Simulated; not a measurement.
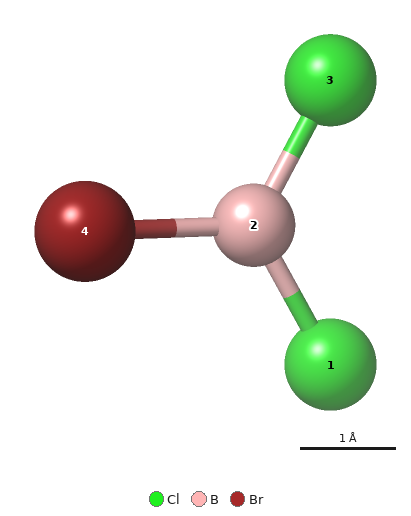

The input geometry (ball-and-stick view, seen at a tilt; atoms are numbered from 1 in the order of the input). Bond lengths as drawn: B–Br 1.90 Å and B–Cl 1.73 Å.

## Energy and gradient calculation, with input and output: BBrCl2

System: BBrCl2, SMILES ClB(Cl)Br.
Method: r2SCAN/def2-TZVP, RKS.

The geometry comes from this level: PBE0-D4/def2-TZVP. Figures and captions count atoms from 1; the log counts them from 0 in places.

Input:
```yaml
crystal:
  periodic: [false, false, false]
  atoms:
    - symbol: Cl
      position_ang: [0.582100, 0.666000, 1.510800]
    - symbol: B
      position_ang: [0.037200, -0.038100, 0.022100]
    - symbol: Cl
      position_ang: [0.444300, -1.679200, -0.365600]
    - symbol: Br
      position_ang: [-1.008100, 0.991100, -1.187600]
basis:
  gaussian:
    orbitals: def2-TZVP
hamiltonian:
  xc: r2scan
accuracy: high
output:
  forces: true
  orbitals: {seedname: orbitals}
```

Run as:
```bash
dft run molecule.yaml --threads 1 --pin off --max-ram 2610MiB --events-out events.jsonl --progress --plain --runs-dir runs
```

Log:
```
Functional definition: r2SCAN
  name "r2SCAN"
  parameter k0 = 0.174
  parameter k1 = 0.065
  parameter a1 = 4.9479
  exchange = r2scan_x(k0 = k0, k1 = k1, a1 = a1)
  correlation = r2scan_c
2339 factors; integrals over basis functions are off by at most 3.9e-9 eV
mean field evaluation 1: about -95768.6005 eV, gradient 2.1e1 eV
mean field evaluation 2: about -95766.9346 eV, gradient 3.2e1 eV
mean field evaluation 4: about -95769.6296 eV, gradient 8.4e-1 eV
mean field evaluation 8: about -95769.6232 eV, gradient 9.0e-2 eV
mean field evaluation 16: about -95769.6233 eV, gradient 4.0e-6 eV
mean field -95769.62325440 eV, -3519.4687396170 hartree, gradient 2.4e-8 eV, S^2 0.000000; 0 other end points of the search recorded, 0 dependent functions left out
the calculation of the forces begins
reference -95769.62325499 eV, -3519.4687396386 hartree; 37, 37 occupied and 116, 116 virtual orbitals, 2339 factors
Total energy: -95769.62325499 eV, -3519.4687396386 hartree
Atom 0 at     0.582100     0.666000     1.510800 Å, force     0.043328     0.056253     0.119348 eV/Å
Atom 1 at     0.037200    -0.038100     0.022100 Å, force    -0.004389     0.003907    -0.007582 eV/Å
Atom 2 at     0.444300    -1.679200    -0.365600 Å, force     0.031941    -0.129716    -0.030293 eV/Å
Atom 3 at    -1.008100     0.991100    -1.187600 Å, force    -0.070881     0.069556    -0.081473 eV/Å
Dipole moment:     0.006792    -0.006625     0.007950 e Å
```

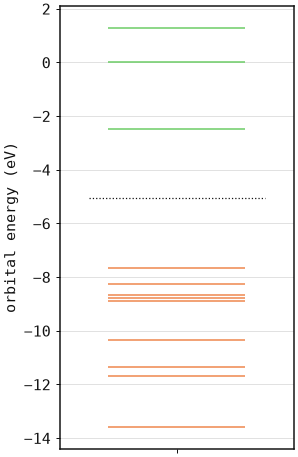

Orbital energies near the frontier; the dotted line parts filled from empty levels, and levels within 0.02 eV of each other stand side by side. Highest filled −7.66 eV, lowest empty −2.47 eV, 5.19 eV apart.

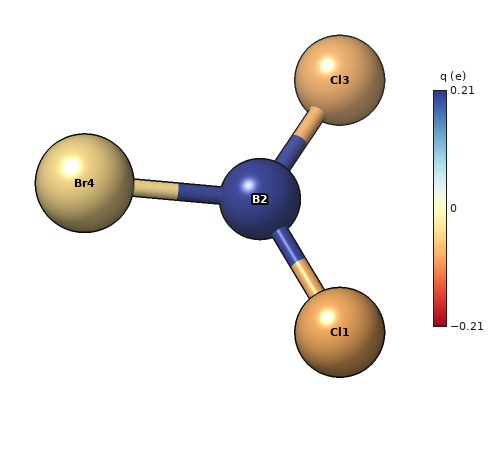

Mulliken charges, as the colour of each atom (ball-and-stick view, seen at a tilt; atoms are numbered from 1 in the order of the input). By element: Cl −0.08, B +0.20 and Br −0.04 e.

Results in brief:

```csv
quantity,value
outcome,converged
total energy,−3519.468740 hartree
basis functions,153
largest force,0.139 eV/Å
SCF solution under orbital rotations,stable
HOMO,−7.66 eV
LUMO,−2.47 eV
dipole moment,0.06 D
hardware,"1 thread of Arm Neoverse V2, 24 GiB of memory available, shared host"
wall time,35 s
peak memory,0.49 GiB
```
